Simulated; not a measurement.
# CrTe2 monolayer (2H): phonon inputs changed

Aim: a phonon run on CrTe2 monolayer (2H) at the usual settings, then tests of other inputs against it.

Main program and level: unnamed code; DFT PBE, scalar-relativistic, plane waves, PAW.

**1. Set-up**

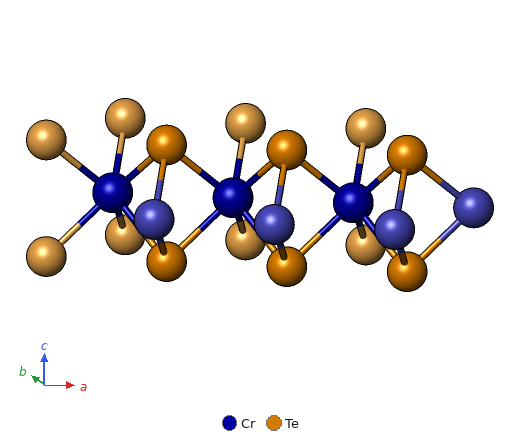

The starting structure, seen slightly off an axis (chromium blue, tellurium orange). 3×1×1 cells are drawn. Some periodic images of atoms are drawn too.

The cell holds 3 atoms: 1 Cr and 2 Te. Cell: a = 3.482 Å, b = 3.482 Å, c = 31.000 Å, α = 90.0°, β = 90.0°, γ = 120.0°. Vacuum lies along c.

**2. Zone-centre response**

The cell comes from relaxations at this level that are not shown. The zone centre comes first: it holds the modes that light can see, as far as symmetry allows. The response to a homogeneous field gives the Born charges and the dielectric tensor, and its change with displacement the Raman tensors.

Contents of input.yaml:

```yaml
crystal:
  lattice:
    - [3.4816133192, 0.0, 0.0]
    - [-1.7408066596, 3.0151655806, 0.0]
    - [0.0, 0.0, 31.0]
  atoms:
    - { symbol: Cr, position: [0.3333333333, 0.6666666667, 0.3225806452] }
    - { symbol: Te, position: [0.6666666667, 0.3333333333, 0.3776519681] }
    - { symbol: Te, position: [0.6666666667, 0.3333333333, 0.2675093223] }
  periodic: [true, true, false]
kpoints:
  mp_grid: { grid: [12, 12, 1] }
hamiltonian:
  xc: pbe
scf:
  occupations: { method: fixed }
output:
  eigenvalues: true
phonons:
  method: dfpt
  dielectric: true
  raman: true
```

Launch:

```console
dft run input.yaml --threads 8 --pin off --max-ram 14336MiB --backend cpu --events-out ev --progress --plain --runs-dir out
```

Numbers of over 12 decimals in the logs are rounded to 6 here.

The log of the run:

```text
Warning: phonons.dielectric: true without phonons.rigid_motions: the static dielectric tensor ε⁰ will be withheld (ε∞, Z* and the rows of modes are given); for a crystal or a slab, whose only rigid motions are the translations, set phonons.rigid_motions: translations
Warning: crystal.symmetry: narrowed to the stabiliser of the run's FFT grids — unitary ops 12 → 6. A phonons.method: dfpt run fills in the rows of the dynamical matrix that it does not solve by its symmetry operations, which is exact only for operations that map its FFT grids onto themselves: filled in by any other, the frequencies could depend on the order in which like atoms are typed, or, by more than the grids' own error, on where the crystal sits among the grids' points. Excluded: 6 operations. The run can therefore solve more perturbations, solve them on more k-points, or both, and cost more. [rest of the remark cut]
Engine: dft, x86_64-unknown-linux-gnu
Pseudopotentials: kind: paw
Pseudopotential: Cr, paw, valence charge 14, recommended cutoff 420 eV (normal), Cr.paw
Pseudopotential: Te, paw, valence charge 16, recommended cutoff 420 eV (normal), Te.paw
Functional definition: PBE
  parameter kappa = 0.804
  parameter beta = 0.066725
  exchange = pbe_x(kappa = kappa, mu = beta*pi^2/3)
  correlation = pbe_c(beta = beta)
Crystal: 3 atoms, lattice volume = 325.427 Å³
Basis set: ecut = 420 eV, 6337 PW (Γ), exchange–correlation on 48×48×432 points (8 copies of the dense FFT grid, shifted against one another)
Bands: 28, of which v1, the nominal top of the filled ones, is band 23 counted from 1 (22 counted from 0)
Symmetry: 12 space group operations
k-points: 43 of 144 (irreducible under 2 space group operations, time reversal used)
Non-local potential: Cr, projectors of the file, l = 0: 3, l = 1: 2, l = 2: 3, l = 3: 1
Non-local potential: Te, projectors of the file, l = 0: 2, l = 1: 2, l = 2: 2, l = 3: 2
PAW form: soft (Blöchl's): semilocal exchange-correlation on the pseudo side does not see the compensation charge
PAW one-centre angular grid: Cr, 590 points (default); XC on 64 Gauss nodes
PAW one-centre angular grid: Te, 590 points (default); XC on 64 Gauss nodes
Initial density: superposition of atomic densities (neutral atoms: chi_scale 0, normalization atom), corrected by the library's trained network
Initial wavefunctions: pseudopotential atomic-orbital guess
Functional: x = pbe(κ = 0.804, μ = 0.219515), c = pbe(β = 0.066725)
SCF iter   1: F=—  HF=-17337.892980 eV  |F-HF|=—  |Δ(HF+E_count)|=         —  Δρ=1.68e-3  dr2=6.20e-3  ethr=1.77e-3  ⟨swp⟩=7.5  Hψ=5687  notcnv=0  defer=124
preconditioner: auto → Resta (q_TF=auto, 1.969 Å⁻¹)  ε∞=2.8  [insulator: Δε(μ)=0.532 eV  Ē_g=6.584 eV  n_scr=18 (ndim 8)  ℏωp=8.7 eV  f_vac=0.756  ε∞_Penn≈2.8  vacuum switching on, ρ_ref=3.1e-3 e/Å³]
SCF iter   2: F=—  HF=-17337.894146 eV  |F-HF|=—  |Δ(HF+E_count)|=   1.17e-3  Δρ=2.64e-3  dr2=3.47e-2  ethr=1.35e-5  ⟨swp⟩=4.8  Hψ=3454  notcnv=0  defer=128
SCF iter   3: F=—  HF=-17337.893616 eV  |F-HF|=—  |Δ(HF+E_count)|=   5.30e-4  Δρ=2.06e-3  dr2=1.97e-2  ethr=1.35e-5  ⟨swp⟩=4.0  Hψ=2517  notcnv=0  defer=129
SCF iter   4: F=—  HF=-17337.893252 eV  |F-HF|=—  |Δ(HF+E_count)|=   3.64e-4  Δρ=8.76e-4  dr2=3.55e-3  ethr=1.35e-5  ⟨swp⟩=2.9  Hψ=1610  notcnv=0  defer=129
SCF iter   5: F=—  HF=-17337.893471 eV  |F-HF|=—  |Δ(HF+E_count)|=   2.19e-4  Δρ=2.60e-4  dr2=3.06e-4  ethr=7.72e-6  ⟨swp⟩=2.0  Hψ=1619  notcnv=0  defer=129
SCF iter   6: F=—  HF=-17337.893480 eV  |F-HF|=—  |Δ(HF+E_count)|=   9.66e-6  Δρ=1.73e-5  dr2=1.20e-6  ethr=6.64e-7  ⟨swp⟩=2.3  Hψ=1594  notcnv=0  defer=126
SCF iter   7: F=—  HF=-17337.893548 eV  |F-HF|=—  |Δ(HF+E_count)|=   6.78e-5  Δρ=4.27e-6  dr2=1.27e-7  ethr=2.61e-9  ⟨swp⟩=4.3  Hψ=2831  notcnv=0  defer=129
SCF iter   8: F=—  HF=-17337.893548 eV  |F-HF|=—  |Δ(HF+E_count)|=   1.52e-7  Δρ=1.73e-6  dr2=1.11e-8  ethr=2.76e-10  ⟨swp⟩=3.0  Hψ=2066  notcnv=0  defer=127
SCF iter   9: F=—  HF=-17337.893548 eV  |F-HF|=—  |Δ(HF+E_count)|=   2.99e-8  Δρ=1.86e-7  dr2=1.66e-10  ethr=2.40e-11  ⟨swp⟩=3.1  Hψ=2021  notcnv=0  defer=127
SCF iter  10: F=-17337.893548 eV  HF=-17337.893548 eV  |F-HF|=8.73e-11  |Δ(HF+E_count)|=   1.91e-9  Δρ=7.18e-8  dr2=9.93e-12  ethr=1.00e-12  ⟨swp⟩=27.7  Hψ=12421  notcnv=0
SCF 1 converged in 10 iterations: F = -17337.893548 eV  dr2 = 9.93e-12
  greatest PAW one-centre occupation: 1.000 electrons in one spin orbital (limit 2), on the Cr atom at site 0 (counted from 0), in its partial waves of l = 0
DFPT response loops at Γ: preconditioner auto → none (the input reference at scf.mixing.eps_inf says where Resta's filter doesn't serve); β = 0.50; Broyden in place of MSR1
── the response to a field inside a basis, on 16×16×2 k-points: an SCF that follows is theirs, and a resumed run solves both again ──
Bands: 24, of which v1, the nominal top of the filled ones, is band 23 counted from 1 (22 counted from 0)
k-points: 136
Initial density: handed on by an earlier stage of this run
Initial wavefunctions: pseudopotential atomic-orbital guess (no wavefunctions were taken with the density)
Eigensolver: Dense (136 Hₖ)
SCF iter   1: F=—  HF=-17337.880464 eV  |F-HF|=—  |Δ(HF+E_count)|=         —  Δρ=5.85e-5  dr2=3.69e-6  ethr=1.00e-1
preconditioner: auto → Resta (q_TF=auto, 1.969 Å⁻¹)  ε∞=3.7  [insulator: Δε(μ)=0.532 eV  Ē_g=5.269 eV  n_scr=18 (ndim 8)  ℏωp=8.7 eV  f_vac=0.754  ε∞_Penn≈3.7  vacuum switching on, ρ_ref=2.0e-3 e/Å³]
SCF iter   2: F=—  HF=-17337.880468 eV  |F-HF|=—  |Δ(HF+E_count)|=   3.16e-6  Δρ=3.72e-5  dr2=2.12e-6  ethr=8.03e-9
SCF iter   3: F=—  HF=-17337.880472 eV  |F-HF|=—  |Δ(HF+E_count)|=   4.83e-6  Δρ=9.98e-5  dr2=4.90e-5  ethr=4.62e-9  recentre
SCF iter   4: F=—  HF=-17337.880469 eV  |F-HF|=—  |Δ(HF+E_count)|=   3.50e-6  Δρ=5.34e-6  dr2=5.92e-8  ethr=4.62e-9
SCF iter   5: F=—  HF=-17337.880469 eV  |F-HF|=—  |Δ(HF+E_count)|=   4.09e-8  Δρ=2.24e-6  dr2=2.43e-8  ethr=1.29e-10
SCF iter   6: F=—  HF=-17337.880469 eV  |F-HF|=—  |Δ(HF+E_count)|=   7.30e-9  Δρ=2.95e-7  dr2=4.39e-10  ethr=5.28e-11
SCF iter   7: F=-17337.880469 eV  HF=-17337.880469 eV  |F-HF|=2.55e-11  |Δ(HF+E_count)|=  2.40e-10  Δρ=1.30e-7  dr2=8.81e-11  ethr=1.00e-12
SCF 1 converged in 7 iterations: F = -17337.880469 eV  dr2 = 8.81e-11
DFPT response loops at Γ: mixed as the last ones told, above
DFPT response loops at Γ: mixed as the last ones told, above
SCF converged after 10 iterations
Free energy (F): -17337.893548 eV
Harris-Foulkes:  -17337.893548 eV  (|F-HF|=8.73e-11)
Internal energy: -17337.893548 eV  (E = F + TS)
E sigma→0 (E₀):  -17337.893548 eV
Fermi energy:    -4.818689 eV
--- Per-component energies (eV) ---
  E_band       = -1428.945308
  E_kinetic    = 706.105220
  E_local      = -113446.382824  (includes V_loc(G=0)·N_el)
  E_nonlocal   = -540.198321
  E_hartree    = 56619.974191
  E_xc         = -388.380598
  E_vxc        = -386.620278  (∫ρ·V_xc dr)
  E_paw        = -10521.238263  (= ΣΔE_a)
  E_vpaw       = -1001.797230  (= ΣTr[D̂ρ^β])
  E_aug_tail   = 0.000002  (compensation charges beyond the density's cutoff)
  E_ewald      = 50232.227045
  E_smearing   = -0.000000  (= −TS)
  E_closure    = 0.000000  (closes the sum)
  Σ components = -17337.893548   (vs F -17337.893548, Δ=0.00e0)
--- Band table (eV; the first three rows and the last of 43) ---
  k-point 0: bands = [... 19 lower, -6.0494, -5.4590, -5.4590, -5.0758, -1.7224 (-1.7224°), -1.7224 (-1.7224°), -1.7175, -1.7175, ... 1 higher]
  k-point 1: bands = [... 19 lower, -6.0071, -5.5494, -5.4780, -5.0846, -2.3068, -2.2448, -1.9534, -1.7394, ... 1 higher]
  k-point 2: bands = [... 19 lower, -5.8875, -5.7846, -5.6639, -5.1471, -3.2212, -3.0296, -2.4948, -1.7833, ... 1 higher]
  k-point 42: bands = [... 19 lower, -7.6279, -7.4882, -5.9871, -5.0291, -4.0429, -3.7972, -3.3803, -2.1272, ... 1 higher]
  ° read free of the cell's end (the report's vacuum.weakly_bound_levels)
--- Phonons (Γ-DFPT): 6 representative perturbations + reference, on 43 of 144 k-points (Σ response iterations 30) ---
  ASR residual: 3.772e-5 → 0.000e0 eV/Å²; symmetrization residual: 5.458e-5 eV/Å²
  The last average, over the group as it would stand without the narrowing to the FFT grids, took up to 2.636e-6 eV/Å² of the zone centre's force constants
  ASR residual per site (eV/Å²): 3.77e-5 2.16e-5 2.69e-5
  Γ frequencies (cm⁻¹): 0.00 0.00 0.00 102.94 102.94 161.30 262.82 262.82 330.60
  ε∞ (high-frequency dielectric tensor):
        7.017300     0.000000    -0.000000
        0.000000     7.017300     0.000000
       -0.000000     0.000000     1.199413
  α∞ (the layer's polarisability for a field applied outside it; Å, Gaussian; ε∞ is over the cell's 31.000 Å):
       14.844088     0.000000    -0.000000
        0.000000    14.844088     0.000000
       -0.000000     0.000000     0.491932
  ε⁰ (static dielectric tensor): not given — the deck does not say what the cell's rigid motions are, and on a molecule in a box or a wire the rigid rotations would enter the sum over the modes at Γ. For a crystal or a slab, whose only rigid motions are the translations, set phonons.rigid_motions: translations.
  Born effective charges Z* (e; rows j = field, columns β = displacement):
    site 0:
        -4.09833   -0.00000   -0.00000
        -0.00000   -4.09833   -0.00000
         0.00000   -0.00000   -0.14141
    site 1:
         2.04916    0.00000   -0.00000
         0.00000    2.04916    0.00000
        -0.00000    0.00000    0.07070
    site 2:
         2.04916   -0.00000    0.00000
         0.00000    2.04916    0.00000
        -0.00000    0.00000    0.07070
  Z* charge neutrality: 1.396e-3 e pre-enforcement
  solved inside a basis spanned on kpoints, on 16×16×2 k-points transformed towards the longest dipole: ε∞ is read to err by 2.6e-2, Z* by 1.8e-2 e (field_mesh: kpoints solves on kpoints); Z* is corrected for what the basis lacks
  Raman tensors (in the event stream and the table raman_tensors.tsv): an entry may err by 2.6e0 Å², one of the second-order susceptibility by 5.1e0 pm/V (basis, points and sum rule); their sum over the sites missed zero by 2.190e-3 Å² ahead of its enforcement
  optical modes at Γ without the LO–TO term, one row a degenerate level:
      ω (cm⁻¹)  modes    IR ((D/Å)²/amu)  static Raman (Å⁴/amu)  depolarisation
        102.94      2             0.0000                 0.2278           0.750
        161.30      1             0.0000               425.7997           0.118
        262.82      2            17.9420               124.2761           0.750
        330.60      1             0.0107                 0.0000               —
```

Elapsed: 4.6 min, on 8 threads of Intel Xeon 6975P-C (Granite Rapids), shared host; peak memory 3.9 GiB.

The column dr2 measures how far the density is from self-consistency, as an energy; F and HF (Harris–Foulkes) agree once it is small.

Numbers from this step:

| Quantity | Value |
| --- | --- |
| gap on the k-mesh | 0.5289 eV |
| sum-rule residual before enforcement | 3.77e-5 eV/Å² |
| miss of the charge sum rule | 0.001396 e |
| estimated error of the dielectric tensor | 0.02583 |
| estimated error of the Born charges | 0.01826 e |
| point group | -6m2 |
| area per atom | 3.499 Å² |
| highest optical mode at the zone centre (no LO-TO term) | 330.6 cm⁻¹ |
| lowest optical zone-centre mode | 102.9 cm⁻¹ |
| largest Born charge (third of the trace) | -2.779 e |

Without the LO-TO term. Patterns of degenerate modes are one choice out of their space. Modes at Γ, with each element's share of the kinetic energy:

| mode | frequency (cm⁻¹) | symmetry | Cr % | Te % |
| --- | --- | --- | --- | --- |
| 1 | 0.0 | acoustic | 17 | 83 |
| 2 | 0.0 | acoustic | 17 | 83 |
| 3 | 0.0 | acoustic | 17 | 83 |
| 4 | 102.9 | E'' | 0 | 100 |
| 5 | 102.9 | E'' | 0 | 100 |
| 6 | 161.3 | A1' | 0 | 100 |
| 7 | 262.8 | E' | 83 | 17 |
| 8 | 262.8 | E' | 83 | 17 |
| 9 | 330.6 | A2'' | 83 | 17 |

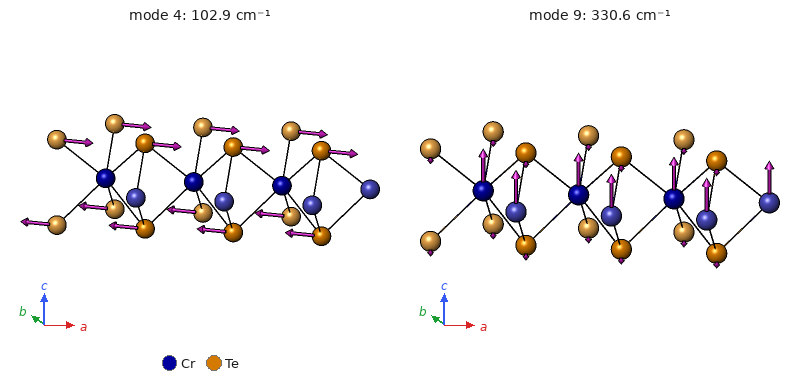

Displacement patterns of modes 4 and 9 at Γ; arrows are exaggerated. 3×1×1 cells are drawn. Some periodic images of atoms are drawn too.

Before it was imposed, the acoustic sum rule was missed by 3.8e-5 eV/Å² and the charge sum rule by 0.0014 e. Small misses are needed for a sound result but don't prove that mesh and cutoff are converged. The lowest optical mode is real, 103 cm⁻¹.

**3. Phonons on a q mesh**

Stability and thermal properties need the whole zone. Linear response on a 6×6×1 q mesh gives force constants as far as a supercell of that size would, and the tensors from the zone-centre run are typed in so that the long-range dipole term is interpolated apart.

input.yaml, the sections that differ from step 2:

```yaml
phonons:
  method: dfpt
  qmesh: [6, 6, 1]
  temperatures: { t_max: 1000, t_step: 50 }
  qpath:
    path:
      - [0.0, 0.0, 0.0]
      - [0.5, 0.0, 0.0]
      - [0.33333333, 0.33333333, 0.0]
      - [0.0, 0.0, 0.0]
    npoints: 10
  isolated: true
  non_analytic_term:
    high_frequency_dielectric_tensor: [[7.0173, 0.0, 0.0], [0.0, 7.0173, 0.0], [0.0, 0.0, 1.1994]]
    born_effective_charges:
      - { species: Cr, tensor: [[-4.0983, 0.0, 0.0], [0.0, -4.0983, 0.0], [0.0, 0.0, -0.1414]] }
      - { species: Te, tensor: [[2.0492, 0.0, 0.0], [0.0, 2.0492, 0.0], [0.0, 0.0, 0.0707]] }
      - { species: Te, tensor: [[2.0492, 0.0, 0.0], [0.0, 2.0492, 0.0], [0.0, 0.0, 0.0707]] }
    source: "zone-centre run at this cell"
# crystal, kpoints, hamiltonian, scf, output: as in step 2
```

The log of the run:

```text
Warning: phonons: the dynamical matrix that this run interpolates holds no multipole term above the dipole-dipole one, and a site of this crystal is no centre of inversion, so its interpolated transverse optical and acoustic branches and sound speeds can stay off near Gamma, and the density of states and the thermodynamics with them. What a run solves at a wave vector of phonons.qpoints, Gamma apart, where the deck admits one, is free of this, and under fd what a larger phonons.supercell samples
[...]
Crystal: 3 atoms, lattice volume = 325.427 Å³
Basis set: ecut = 420 eV, 6337 PW (Γ), exchange–correlation on 48×48×432 points (8 copies of the dense FFT grid, shifted against one another)
Bands: 28, of which v1, the nominal top of the filled ones, is band 23 counted from 1 (22 counted from 0)
Symmetry: 12 space group operations
k-points: 19 of 144 (irreducible under 6 space group operations, time reversal used)
[...]
SCF iter   1: F=—  HF=-17337.892313 eV  |F-HF|=—  |Δ(HF+E_count)|=         —  Δρ=1.65e-3  dr2=5.59e-3  ethr=1.77e-3  ⟨swp⟩=7.4  Hψ=2531  notcnv=0  defer=55
[...]
SCF iter  11: F=-17337.893548 eV  HF=-17337.893548 eV  |F-HF|=9.82e-11  |Δ(HF+E_count)|=  3.20e-10  Δρ=3.48e-8  dr2=6.02e-12  ethr=1.00e-12  ⟨swp⟩=26.4  Hψ=4998  notcnv=0
SCF 1 converged in 11 iterations: F = -17337.893548 eV  dr2 = 6.02e-12
[...]
NSCF: frozen V_eff on 19 k-points
[...]
DFPT response loops at q = (0, 0, 0) (fractional): preconditioner auto → none (the input reference at scf.mixing.eps_inf says where Resta's filter doesn't serve); β = 0.50; Broyden in place of MSR1
[...]
SCF converged after 11 iterations
Free energy (F): -17337.893548 eV
[...]
Internal energy: -17337.893548 eV  (E = F + TS)
E sigma→0 (E₀):  -17337.893548 eV
Fermi energy:    -4.818685 eV
[...]
--- Band table (eV; the first three rows and the last of 19) ---
  k-point 0: bands = [... 19 lower, -6.0494, -5.4590, -5.4590, -5.0758, -1.7224 (-1.7224°), -1.7224 (-1.7224°), -1.7175, -1.7175, ... 1 higher]
  k-point 1: bands = [... 19 lower, -6.0071, -5.5494, -5.4780, -5.0846, -2.3068, -2.2448, -1.9534, -1.7394, ... 1 higher]
  k-point 2: bands = [... 19 lower, -5.8875, -5.7846, -5.6639, -5.1471, -3.2212, -3.0296, -2.4948, -1.7833, ... 1 higher]
  k-point 18: bands = [... 19 lower, -8.1115, -7.6829, -6.0843, -4.8187, -4.2897, -3.5472, -3.3720, -1.8169, ... 1 higher]
  ° read free of the cell's end (the report's vacuum.weakly_bound_levels)
--- Phonons (Γ-DFPT): 6 representative perturbations + reference (Σ response iterations 29) ---
  ASR residual: 6.800e-5 → 0.000e0 eV/Å²; symmetrization residual: 5.075e-5 eV/Å²
[...]
ASR residual per site (eV/Å²): 6.80e-5 5.75e-5 5.43e-5
  Γ frequencies (cm⁻¹): 0.00 0.00 0.00 102.94 102.94 161.30 262.82 262.82 330.60
--- Phonons (arbitrary-q DFPT): 7 irreducible q on the 6×6×1 mesh ---
  q = [0.0000, 0.0000, 0.0000] (star 1, of the zone-centre solve; hermiticity 5.85e-6, symmetrization 2.52e-12, taken by the last average 8.65e-8): -0.00 0.00 0.00 102.94 102.94 161.30 262.82 262.82 330.60
  q = [0.0000, 0.1667, 0.0000] (star 6, 9 solved perturbations on 78 of 144 k-point pairs; hermiticity 3.04e-6, symmetrization 1.94e-10, taken by the last average 2.85e-7): 27.57 39.83 67.95 106.90 120.36 154.24 263.81 275.61 319.73
[...]
q = [0.1667, 0.1667, 0.0000] (star 6, 6 solved perturbations in 666 linear systems a pass and spin channel, the states on 144 of 144 k-point pairs; hermiticity 4.99e-6, symmetrization 1.82e-10, taken by the last average 6.87e-7): 60.57 69.63 92.61 115.40 133.45 145.70 255.60 277.96 304.87
[...]
sum rule: each row above includes the acoustic sum rule's correction from the zone centre's row sums; it moved no ω² by more than (0.60 cm⁻¹)²
  mesh force constants: q→R imaginary residual 1.11e-16; ASR residual 6.800e-5 → 0.000e0 eV/Å²; symmetrization residual 1.421e-14 eV/Å²
  interpolated dispersion: 31 rows × 9 modes
  density of states and harmonic sums: on the 24×24×1 q-mesh, interpolated from the force constants of a 6×6×1 supercell (with the dipole–dipole term of supplied tensors)
  largest difference from the sums on the solved wave vectors: F 2.90e-2 eV, S 3.58e-5 and C_V 6.73e-6 eV/K
  zero-point energy: 0.090528 eV/cell   skipped modes (ω ≤ 0): 3   left out of the sums: 5.79e-4 of the cell's modes: C_V's classical limit lies that fraction below 3 k_B per atom; for a crystal, a wire or a layer, F and S can be off by more, and a phonons.interpolated_qmesh denser along its periods is the remedy for the sampling
```

Wall time 5.7 min (8 threads); peak memory 3.4 GiB.

Numbers from this step:

```
sum-rule residual before enforcement                       : 6.80e-5 eV/Å²
lowest frequency on the path                               : 0 cm⁻¹
highest frequency on the path or at a solved wavevector    : 330.6 cm⁻¹
mean frequency                                             : 162.3 cm⁻¹
lowest mode on the q mesh (acoustic modes at Γ apart)      : 27.57 cm⁻¹
zero-point energy per atom                                 : 30.18 meV
heat capacity at 300 K                                     : 23.42 J/(mol atoms K)
vibrational entropy at 300 K                               : 36.09 J/(mol atoms K)
edges of the widest gap between branches, on path and mesh : 161.3, 241.7 cm⁻¹
```

Frequencies (cm⁻¹) solved at each irreducible wavevector; negative means imaginary. Frequencies by wavevector, by row:

| q in reciprocal lattice units | star | mode 1 | mode 2 | mode 3 | mode 4 | mode 5 | mode 6 | mode 7 | mode 8 | mode 9 |
| --- | --- | --- | --- | --- | --- | --- | --- | --- | --- | --- |
| 0 0 0 | 1 | 0 | 0 | 0 | 102.9 | 102.9 | 161.3 | 262.8 | 262.8 | 330.6 |
| 0 0.1667 0 | 6 | 27.6 | 39.8 | 68 | 106.9 | 120.4 | 154.2 | 263.8 | 275.6 | 319.7 |
| 0 0.3333 0 | 6 | 68.2 | 74.7 | 105.9 | 114.2 | 137.4 | 146.1 | 260.1 | 270.4 | 299.9 |
| 0 -0.5 0 | 3 | 78.1 | 101.3 | 104.7 | 117.4 | 138.2 | 152 | 256.4 | 268.7 | 289 |
| 0.1667 0.1667 0 | 6 | 60.6 | 69.6 | 92.6 | 115.4 | 133.4 | 145.7 | 255.6 | 278 | 304.9 |
| 0.1667 0.3333 0 | 12 | 79.8 | 93.7 | 99.3 | 125.3 | 136.7 | 146.1 | 247.3 | 279.9 | 287.9 |
| 0.3333 0.3333 0 | 2 | 60.4 | 103.9 | 114.5 | 128.4 | 137.1 | 138.3 | 241.7 | 280.7 | 285.4 |

Symmetry leaves 7 wavevectors to solve. The lowest mode among them, the acoustic zeros apart, lies at q = (0, 0.167, 0) and is real, 27.6 cm⁻¹.

[end of part 1 of 2]

[Logs are printed without paths, hosts, clocks, repeated set-up lines and the standing remarks that a program may print on its own settings, such as how far it seeks lower states.]

[Hosts, paths, dates, database ids (printed as entryN), source tags and the programs' standing remarks are cut or masked in the printed files.]
